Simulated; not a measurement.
Consider Bi2PdPt4.

```xyz
28
Lattice="10.1117 0.0000 0.0000 0.0000 10.1117 0.0000 0.0000 0.0000 4.8180" Properties=species:S:1:pos:R:3 pbc="T T T"
Bi    1.3062    3.7496    0.0000
Bi    6.3621    8.8055    2.4090
Bi    6.3621    1.3062    0.0000
Bi    1.3062    6.3621    2.4090
Bi    3.7496    1.3062    2.4090
Bi    8.8055    6.3621    0.0000
Bi    3.7496    8.8055    0.0000
Bi    8.8055    3.7496    2.4090
Pd    0.0000    0.0000    1.2045
Pd    5.0559    5.0559    3.6135
Pd    0.0000    0.0000    3.6135
Pd    5.0559    5.0559    1.2045
Pt    2.1539    1.0250    4.8175
Pt    7.2097    6.0809    2.4085
Pt    4.0308    7.2097    2.4085
Pt    9.0867    2.1539    4.8175
Pt    2.9020    4.0308    2.4085
Pt    7.9578    9.0867    4.8175
Pt    6.0809    2.9020    2.4085
Pt    1.0250    7.9578    4.8175
Pt    7.9578    1.0250    2.4085
Pt    2.9020    6.0809    4.8175
Pt    1.0250    2.1539    2.4085
Pt    6.0809    7.2097    4.8175
Pt    2.1539    9.0867    2.4085
Pt    7.2097    4.0308    4.8175
Pt    4.0308    2.9020    4.8175
Pt    9.0867    7.9578    2.4085
```

Space group I4/mcm (the run itself found I4cm); built by placing these elements on a known structure type; computed pressure about 20 GPa in this cell.

Computed with DFT, PAW plane waves, PBE.

What can the converged valence pseudo-density and electron localisation function tell about the bonding?

Answer. Pt–Pt (2.65 Å): ρ at the midpoint is about 0.48 e/Å³; the ELF is about 0.35 at the midpoint (no shared electron pair shows on this line).
Bi–Pt (2.83 Å): ρ at the midpoint is about 0.34 e/Å³; the ELF is about 0.30 at the midpoint (no shared electron pair shows on this line).
Bader's partition of the density gives Bi +0.79, Pd −0.01 and Pt −0.39 e.

How much charge does the calculation move between the atoms?

Answer. Electrons move from Bi towards Pt. Bader charges: Bi +0.79, Pd −0.01 and Pt −0.39 e.

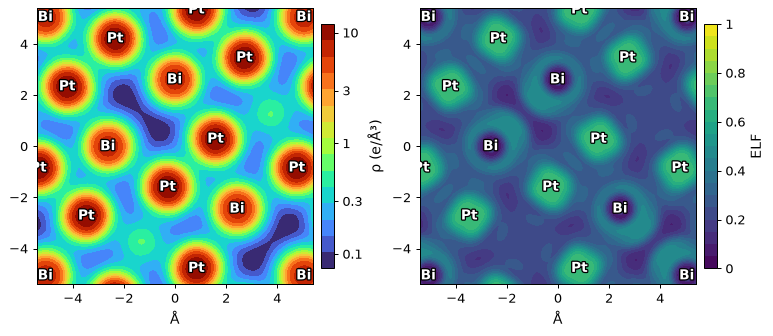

Computed valence pseudo-density and electron localisation function on the (001) plane of the conventional cell, in this order. 

Time and hardware: the run behind this (14 atoms in its input) took 20 min of wall time on 2 threads of Arm Neoverse N1, with a peak memory of 1.1 GiB. Launch command: `dft run input.yaml --threads 2 --pin off --max-ram 2560MiB --backend cpu --events-out ev --progress --plain --runs-dir out`. The host was shared, and the program was a development build.
